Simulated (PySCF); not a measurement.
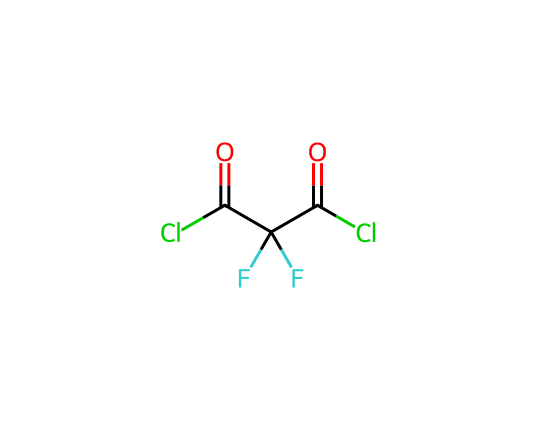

The picture comes from a calculation with PySCF.

2D structure.

Write the SMILES.

Answer. O=C(Cl)C(F)(F)C(=O)Cl

What is the molecular formula?

Answer. C3Cl2F2O2.

An optimisation with GFN2-xTB gave a structure of which point group?

Answer. C2. Other conformers may differ.

Run time: the B3LYP/pcJ-1 indirect spin-spin coupling run behind this (9 atoms in its input) took 2.7 min on one thread (processor not recorded).
